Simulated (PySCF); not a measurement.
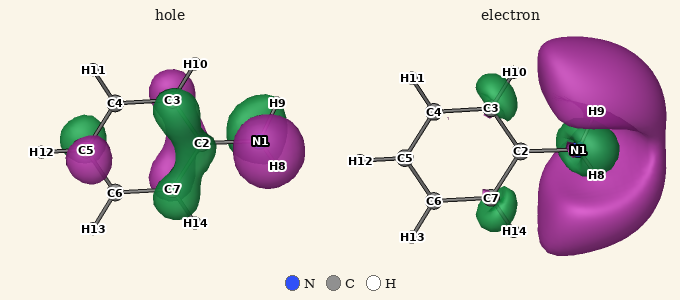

Figure. C6H7N, SMILES `Nc1ccccc1`. Leading natural transition orbital pair of S₃ (TDA singlet states); the surfaces enclose about 70 % of each orbital's density.

Computed with PySCF, LC-wPBE/cc-pVDZ, geometry: GFN2-xTB. No frequency check shows the geometry to be a minimum. Without diffuse functions Rydberg states are missing, so the states' numbers hold for this basis only.

Geometry (Å), atoms numbered from 1:

```
N1      -2.3094   -0.0000   -0.0724
C2      -0.9297    0.0000    0.0007
C3      -0.2191    1.2004    0.0022
C4       1.1617    1.1958    0.0013
C5       1.8606   -0.0000    0.0012
C6       1.1617   -1.1957    0.0013
C7      -0.2190   -1.2004    0.0022
H8      -2.7703   -0.8470    0.2188
H9      -2.7704    0.8469    0.2188
H10     -0.7617    2.1355    0.0022
H11      1.6967    2.1344    0.0046
H12      2.9400    0.0000    0.0027
H13      1.6968   -2.1344    0.0046
H14     -0.7617   -2.1355    0.0022
```

Q: Where does the state lie, and where do hole and electron sit?

A: 7.15 eV (173 nm), f = 0.011; the leading pair carries 95 %; hole on N1 (42 %), C2, C3 and C7 (11 % each) and C5 (10 %), electron on H8 and H9 (25 % each), N1 (20 %) and H10 and H14 (6 % each); their centroids lie 1.4 Å apart. In canonical orbitals it is mainly HOMO → LUMO+2 (79 %). The HOMO–LUMO gap is 10.53 eV.

The PySCF run behind this (14 atoms in its input) took 8.7 min of wall time on one thread of Arm Neoverse V1. The host was shared with other jobs, which can slow a run.
